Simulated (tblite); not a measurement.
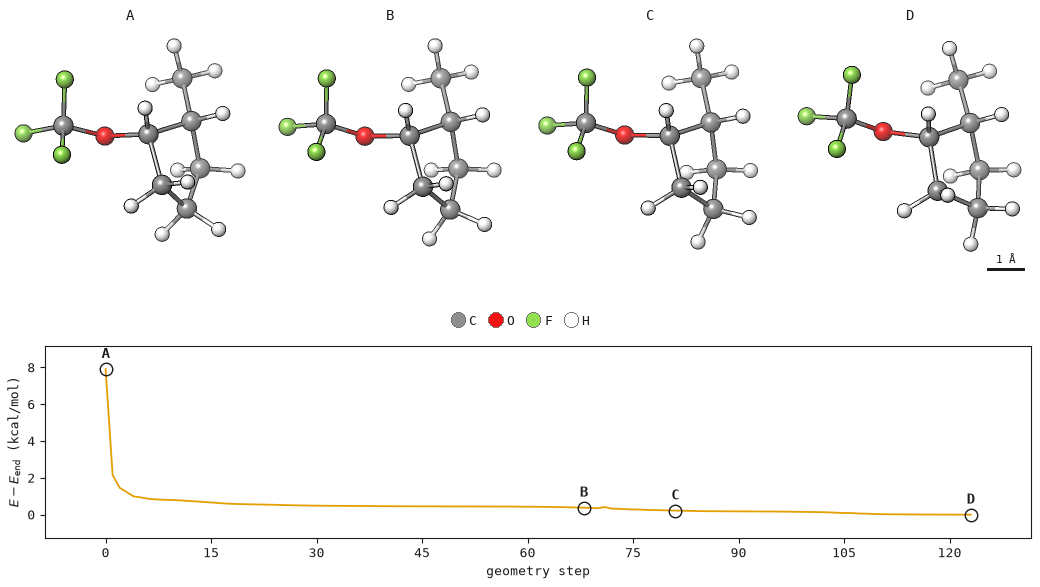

Frames of a relaxation of C₇H₁₁F₃O, marked on the history of the run. Style: ball-and-stick. Shown at a tilt.

Method: GFN2-xTB geometry optimisation, gas phase (tblite 0.8.0). 

Describe the path.

An H atom moves most after the best rigid fit: 0.87 Å. Largest moves by element: H 0.87 Å, F 0.48 Å, C 0.32 Å, O 0.15 Å. Among the contacts that change: C–O 1.417 → 1.306 Å, C–O 1.426 → 1.456 Å, C–H 1.109 → 1.088 Å, C–C 1.518 → 1.537 Å. Among the angles between lasting bonds that change: F–C–F 109.3° → 104.4°, O–C–F 109.4° → 114.1°, C–C–H 113.6° → 109.0°. Among other motions, torsion angles change about C–C by about 40°, C–C by about 30°, C–C by about 30°. Over 123 geometry steps the energy falls by 7.91 kcal/mol. From step 0 to 68: F and H atoms move most (0.26 Å), energy −7.53 kcal/mol. From step 68 to 81: an H atom moves most (0.26 Å), energy −0.16 kcal/mol. From step 81 to 123: an H atom moves most (0.43 Å), energy −0.22 kcal/mol.

```
step  E − E(0), kcal/mol
   0                0.00
   1               -5.75
   2               -6.45
   3               -6.69
   4               -6.92
   5               -6.97
   6               -7.05
   7               -7.08
   8               -7.10
   9               -7.11
  10               -7.13
  16               -7.28
  22               -7.36
  28               -7.41
  34               -7.44
  40               -7.45
  46               -7.46
  52               -7.47
  58               -7.48
  64               -7.50
  69               -7.55
  75               -7.63
  81               -7.69
  87               -7.73
  93               -7.74
  99               -7.76
 105               -7.83
 111               -7.89
 117               -7.91
 123               -7.91
```

Cost: the GFN2-xTB geometry optimisation behind this (22 atoms in its input) needed 1 s (wall time) on one thread of Arm Neoverse V1, with a peak memory of 0.18 GiB. The host was shared, so the time is rough.
